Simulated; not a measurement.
# Lattice dynamics of (InAs)3(CdS)1 [001] superlattice, started as zinc blende, part 2 of 2

How does (InAs)3(CdS)1 [001] superlattice, started as zinc blende vibrate, and is this structure a minimum?

DFT LDA, scalar-relativistic, plane waves, PAW.

So far. Step 3 (Tight relaxation): The largest force component left is 0.40 meV/Å and the pressure is 0.001 GPa, within the tolerances set. The cell now holds 26.59 Å³/atom. The relaxed cell has a, b, c = 4.242, 4.263, 11.761 Å (conventional setting).

The structure was built from a prototype and need not be the compound's stable phase.

### Step 4. Zone-centre response

The zone centre is the only wavevector solved here; it holds the modes that light can see, as far as symmetry allows. No field response is asked, since the mesh shows no gap.

input.yaml

```yaml
crystal:
  lattice:
    - [2.999744657, 2.999744657, 0.0]
    - [-3.0146143273, 3.0146143273, 0.0]
    - [0.0, 0.0, 11.7606367185]
  atoms:
    - { symbol: As, position: [0.5, 1.0, 0.1191162483] }
    - { symbol: As, position: [0.0, 0.5, 0.3754255796] }
    - { symbol: As, position: [0.5, 1.0, 0.6315131816] }
    - { symbol: Cd, position: [0.5, 0.5, 0.7475696852] }
    - { symbol: In, position: [0.0, 0.0, -0.0053213766] }
    - { symbol: In, position: [0.5, 0.5, 0.2494963069] }
    - { symbol: In, position: [0.0, 0.0, 0.5062404659] }
    - { symbol: S, position: [0.0, 0.5, 0.8759599091] }
kpoints:
  mp_grid: { grid: [8, 8, 4] }
hamiltonian:
  xc: lda
scf:
  occupations: { method: methfessel_paxton, width: 0.15 }
output:
  eigenvalues: true
phonons:
  method: dfpt
```

Launch:

```
> dft run input.yaml --threads 8 --pin off --max-ram 14336MiB --backend cpu --events-out ev --progress --plain --runs-dir out
```

Numbers of over 12 decimals in the logs are rounded to 6 here.

The program printed:

```text
zone centre: on kpoints.mp_grid the ground state, and the responses unless they are solved on pairs of k-points, stand on 102 of the mesh's 256 k-points, reduced under 2 symmetry operations, with k and −k counted as one. Each operation leaves every solved displacement unchanged or reverses it
[...]
Crystal: 8 atoms, lattice volume = 212.705 Å³
Basis set: ecut = 420 eV, 4111 PW (Γ), exchange–correlation on 60×60×160 points (8 copies of the dense FFT grid, shifted against one another)
Bands: 66, of which v1, the nominal top of the filled ones, is band 55 counted from 1 (54 counted from 0)
Symmetry: 4 space group operations
k-points: 102 of 256 (irreducible under 2 space group operations, time reversal used)
[...]
SCF iter   1: F=—  HF=-39682.039768 eV  |F-HF|=—  |Δ(HF+E_count)|=         —  Δρ=7.33e-3  dr2=9.60e-2  ethr=1.77e-3  ⟨swp⟩=6.6  Hψ=24113  notcnv=0
[...]
SCF iter  12: F=-39682.009239 eV  HF=-39682.009239 eV  |F-HF|=7.28e-12  |Δ(HF+E_count)|=    0.00e0  S|Δr|=    0.00e0  Δρ=4.88e-8  dr2=6.89e-12  ethr=1.00e-12  ⟨swp⟩=10.0  Hψ=34758  notcnv=0
SCF 1 converged in 12 iterations: F = -39682.009239 eV  dr2 = 6.89e-12
[...]
DFPT response loops at Γ: preconditioner auto → Kerker (q_TF=auto, 2.444 Å⁻¹) (partly filled bands, converged f_vac=0.089); β = 1.00, the filter's whole step (`scf.mixing.beta` (0.50) is not read by the response loops under this deck's `scf.mixing.preconditioner`; to damp them name `kerker` or `kerker_dos`, under which they read `scf.mixing.beta`, and type it under 1.00, their step now; both keys bind the ground state too); Broyden in place of MSR1
SCF converged after 12 iterations
[...]
Free energy (F): -39682.009239 eV
[...]
Internal energy: -39682.010079 eV  (E = F + TS)
E sigma→0 (E₀):  -39682.009449 eV
Entropy (-TS):   0.000840 eV (0.105 meV/atom)
Fermi energy:    7.922503 eV
[...]
--- Band table (eV; the first three rows and the last of 102) ---
  k-point 0: bands = [... 51 lower, 6.5795, 7.1979, 7.5535, 7.5546, 7.9104, 9.1199, 9.5385, 9.9421, ... 7 higher]
  k-point 1: bands = [... 51 lower, 6.5546, 6.6911, 7.4501, 7.8271, 8.2344, 9.1333, 9.4891, 9.7575, ... 7 higher]
  k-point 2: bands = [... 51 lower, 6.7607, 6.8067, 7.3047, 7.7321, 8.8034, 9.0551, 9.4661, 9.5221, ... 7 higher]
  k-point 101: bands = [... 51 lower, 5.0878, 5.2928, 5.3094, 5.6636, 9.8283, 10.1400, 10.1427, 10.3925, ... 7 higher]
--- Phonons (Γ-DFPT): 16 representative perturbations + reference, on 102 of 256 k-points (Σ response iterations 56) ---
  k mesh reduced under 2 symmetry operations, with k and −k counted as one. Each operation leaves every solved displacement unchanged or reverses it
  ASR residual: 6.851e-5 → 0.000e0 eV/Å²; symmetrization residual: 1.588e-5 eV/Å²
  ASR residual per site (eV/Å²): 6.85e-5 3.63e-5 3.54e-5 3.46e-5 8.60e-6 2.22e-5 2.03e-5 6.70e-5
  Γ frequencies (cm⁻¹): 0.00 0.00 0.00 42.00 44.12 44.23 47.14 50.15 52.29 93.47 105.56 155.86 201.80 202.73 202.84 204.62 215.84 221.40 225.35 227.13 232.68 233.56 252.63 265.79
  non-analytic LO–TO correction: not included (Born effective charges unavailable; polar crystals: no LO–TO splitting at Γ)
```

The job ended after 6 min (8 threads of Arm Neoverse V2, shared host; peak memory 4.7 GiB; 47 min of CPU time).

This step gave:

```yaml
sum_rule_residual_before_enforcement: 6.85e-5 eV/Å²
point_group: mm2
highest_optical_mode_at_the_zone_centre_no_lo_to_term: 265.8 cm⁻¹
lowest_optical_zone_centre_mode: 42 cm⁻¹
```

Patterns of degenerate modes are one choice out of their space. The modes at Γ (shares of kinetic energy by element, %):

| mode | frequency (cm⁻¹) | symmetry | As % | Cd % | In % | S % |
| --- | --- | --- | --- | --- | --- | --- |
| 1 | 0.0 | acoustic | 31 | 16 | 48 | 4 |
| 2 | 0.0 | acoustic | 31 | 16 | 48 | 4 |
| 3 | 0.0 | acoustic | 31 | 16 | 48 | 4 |
| 4 | 42.0 | B2 | 34 | 45 | 20 | 0 |
| 5 | 44.1 | B1 | 20 | 36 | 40 | 4 |
| 6 | 44.2 | B2 | 31 | 2 | 67 | 0 |
| 7 | 47.1 | B1 | 21 | 36 | 39 | 4 |
| 8 | 50.1 | B1 | 33 | 0 | 67 | 0 |
| 9 | 52.3 | B2 | 6 | 1 | 82 | 10 |
| 10 | 93.5 | A1 | 32 | 23 | 45 | 0 |
| 11 | 105.6 | A1 | 18 | 25 | 50 | 7 |
| 12 | 155.9 | A1 | 6 | 28 | 65 | 1 |
| 13 | 201.8 | A1 | 85 | 3 | 12 | 1 |
| 14 | 202.7 | B1 | 7 | 11 | 6 | 76 |
| 15 | 202.8 | B2 | 66 | 0 | 34 | 0 |
| 16 | 204.6 | B2 | 63 | 0 | 33 | 3 |
| 17 | 215.8 | A1 | 59 | 2 | 32 | 7 |
| 18 | 221.4 | A1 | 65 | 2 | 33 | 0 |
| 19 | 225.3 | B1 | 60 | 0 | 34 | 5 |
| 20 | 227.1 | B1 | 63 | 1 | 31 | 6 |
| 21 | 232.7 | B1 | 65 | 0 | 35 | 0 |
| 22 | 233.6 | B2 | 63 | 36 | 0 | 1 |
| 23 | 252.6 | B2 | 5 | 0 | 14 | 80 |
| 24 | 265.8 | A1 | 5 | 1 | 16 | 79 |

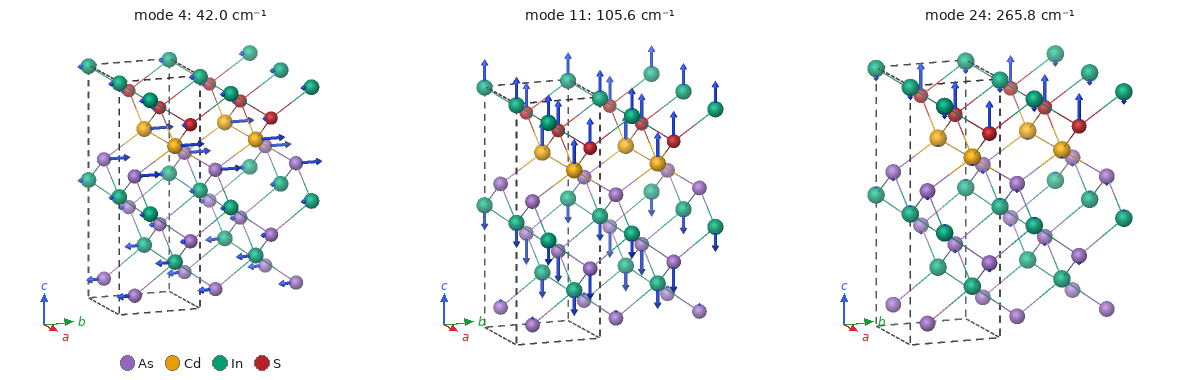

Displacement patterns of modes 4, 11 and 24 at Γ; arrows are exaggerated. 2×2×1 cells are drawn. Some periodic images of atoms are drawn too.

Before it was imposed, the acoustic sum rule was missed by 6.9e-5 eV/Å². Small misses are needed for a sound result but don't prove that mesh and cutoff are converged. The lowest optical mode is real, 42.0 cm⁻¹.

### Step 5. Another isotope, element Cd, natural mass 112.414 amu

An isotope changes the mass and not the force constants, so no new electronic calculation is needed; the shifts show which modes move this element.

The same force constants with the mass of Cd changed from 112.414 to 115.905 u (phonopy, no LO-TO term). Both lists are sorted by frequency; levels can cross, so a row need not hold one and the same mode. Modes under 3 cm⁻¹ are left out. Isotope shifts, by row:

| q | rank | natural mass (cm⁻¹) | changed mass (cm⁻¹) |
| --- | --- | --- | --- |
| 0 0 0 | 4 | 42 | 41.71 |
| 0 0 0 | 5 | 44.12 | 43.86 |
| 0 0 0 | 6 | 44.23 | 44.21 |
| 0 0 0 | 7 | 47.14 | 46.9 |
| 0 0 0 | 8 | 50.15 | 50.15 |
| 0 0 0 | 9 | 52.29 | 52.28 |
| 0 0 0 | 10 | 93.47 | 93.13 |
| 0 0 0 | 11 | 105.6 | 105.2 |
| 0 0 0 | 12 | 155.9 | 155.2 |
| 0 0 0 | 13 | 201.8 | 201.7 |
| 0 0 0 | 14 | 202.7 | 202.4 |
| 0 0 0 | 15 | 202.8 | 202.8 |
| 0 0 0 | 16 | 204.6 | 204.6 |
| 0 0 0 | 17 | 215.8 | 215.8 |
| 0 0 0 | 18 | 221.4 | 221.3 |
| 0 0 0 | 19 | 225.3 | 225.3 |
| 0 0 0 | 20 | 227.1 | 227.1 |
| 0 0 0 | 21 | 232.7 | 232.3 |
| 0 0 0 | 22 | 233.6 | 232.7 |
| 0 0 0 | 23 | 252.6 | 252.6 |
| 0 0 0 | 24 | 265.8 | 265.7 |

A mode of this element alone would shift by -1.52 %. The highest zone-centre frequency without the field goes from 265.8 to 265.7 cm⁻¹ (-0.0 %). The product of the frequency ratios over all optical modes at Γ is 0.962; the product rule, (m/m′)^(3k/2) (M′/M)^(3/2) with k = 1 such atoms and M the mass of the cell, gives 0.962.

### Step 6. Isotope substitution, element In, natural mass 114.818 amu

The same for In, from 114.82 to 112.90 u.

The same force constants with the mass of In changed from 114.818 to 112.904 u (phonopy, no LO-TO term). Both lists are sorted by frequency; levels can cross, so a row need not hold one and the same mode. Modes under 3 cm⁻¹ are left out. Isotope shifts, by row:

| q | rank | natural mass (cm⁻¹) | changed mass (cm⁻¹) |
| --- | --- | --- | --- |
| 0 0 0 | 4 | 42 | 42.07 |
| 0 0 0 | 5 | 44.12 | 44.26 |
| 0 0 0 | 6 | 44.23 | 44.48 |
| 0 0 0 | 7 | 47.14 | 47.3 |
| 0 0 0 | 8 | 50.15 | 50.44 |
| 0 0 0 | 9 | 52.29 | 52.65 |
| 0 0 0 | 10 | 93.47 | 93.82 |
| 0 0 0 | 11 | 105.6 | 106 |
| 0 0 0 | 12 | 155.9 | 156.7 |
| 0 0 0 | 13 | 201.8 | 202 |
| 0 0 0 | 14 | 202.7 | 202.8 |
| 0 0 0 | 15 | 202.8 | 203.4 |
| 0 0 0 | 16 | 204.6 | 205.2 |
| 0 0 0 | 17 | 215.8 | 216.4 |
| 0 0 0 | 18 | 221.4 | 222 |
| 0 0 0 | 19 | 225.3 | 226 |
| 0 0 0 | 20 | 227.1 | 227.7 |
| 0 0 0 | 21 | 232.7 | 233.4 |
| 0 0 0 | 22 | 233.6 | 233.6 |
| 0 0 0 | 23 | 252.6 | 252.9 |
| 0 0 0 | 24 | 265.8 | 266.1 |

A mode of this element alone would shift by +0.84 %. The highest zone-centre frequency without the field goes from 265.8 to 266.1 cm⁻¹ (+0.1 %). The product of the frequency ratios over all optical modes at Γ is 1.066; the product rule, (m/m′)^(3k/2) (M′/M)^(3/2) with k = 3 such atoms and M the mass of the cell, gives 1.066.

### Step 7. Isotope substitution, element S, natural mass 32.06 amu

The same for S, from 32.06 to 33.97 u.

The same force constants with the mass of S changed from 32.060 to 33.968 u (phonopy, no LO-TO term). Both lists are sorted by frequency; levels can cross, so a row need not hold one and the same mode. Modes under 3 cm⁻¹ are left out. Isotope shifts, by row:

| q | rank | natural mass (cm⁻¹) | changed mass (cm⁻¹) |
| --- | --- | --- | --- |
| 0 0 0 | 4 | 42 | 42 |
| 0 0 0 | 5 | 44.12 | 44.06 |
| 0 0 0 | 6 | 44.23 | 44.22 |
| 0 0 0 | 7 | 47.14 | 47.09 |
| 0 0 0 | 8 | 50.15 | 50.15 |
| 0 0 0 | 9 | 52.29 | 52.13 |
| 0 0 0 | 10 | 93.47 | 93.46 |
| 0 0 0 | 11 | 105.6 | 105.3 |
| 0 0 0 | 12 | 155.9 | 155.8 |
| 0 0 0 | 13 | 201.8 | 198.2 |
| 0 0 0 | 14 | 202.7 | 201.8 |
| 0 0 0 | 15 | 202.8 | 202.8 |
| 0 0 0 | 16 | 204.6 | 204.4 |
| 0 0 0 | 17 | 215.8 | 215.4 |
| 0 0 0 | 18 | 221.4 | 221.4 |
| 0 0 0 | 19 | 225.3 | 225 |
| 0 0 0 | 20 | 227.1 | 226.9 |
| 0 0 0 | 21 | 232.7 | 232.7 |
| 0 0 0 | 22 | 233.6 | 233.5 |
| 0 0 0 | 23 | 252.6 | 246.9 |
| 0 0 0 | 24 | 265.8 | 259.9 |

A mode of this element alone would shift by -2.85 %. The highest zone-centre frequency without the field goes from 265.8 to 259.9 cm⁻¹ (-2.2 %). The product of the frequency ratios over all optical modes at Γ is 0.921; the product rule, (m/m′)^(3k/2) (M′/M)^(3/2) with k = 1 such atoms and M the mass of the cell, gives 0.921.

### Step 8. Outcome

```yaml
space_group_after_relaxation_within_0p01_a: Pmm2
volume_per_atom: 26.6 Å³
electronic_character: no gap on this mesh
highest_optical_mode_at_the_zone_centre_no_lo_to_term: 266 cm⁻¹
lowest_optical_zone_centre_mode: 42.0 cm⁻¹
imaginary_modes_at_gamma_the_only_wavevector_solved: none
```

In words: The structure is stable against zone-centre distortions, since no mode there is imaginary; other wavevectors were not solved, so zone-boundary instabilities are untested. The optical modes at Γ span 42 to 266 cm⁻¹. No dispersion was computed. The highest mode in this list at Γ, 265.8 cm⁻¹, is mostly motion of S (79 % of the kinetic energy). With no gap, or one that is small against the smearing, the frequencies hang on the k mesh and the smearing, most of all near Kohn anomalies. A semilocal functional can close a gap that the real compound would have, so the metallic treatment may be an artefact of the level. The starting cell was built on a prototype and not taken from a measurement, so the phase need not exist. These are harmonic frequencies at zero temperature: anharmonic shifts, linewidths and thermal expansion are left out.

[Logs are printed without paths, hosts, clocks, repeated set-up lines and the standing remarks that a program may print on its own settings, such as how far it seeks lower states.]

[Hosts, paths, dates, database ids (printed as entryN), source tags and the programs' standing remarks are cut or masked in the printed files.]
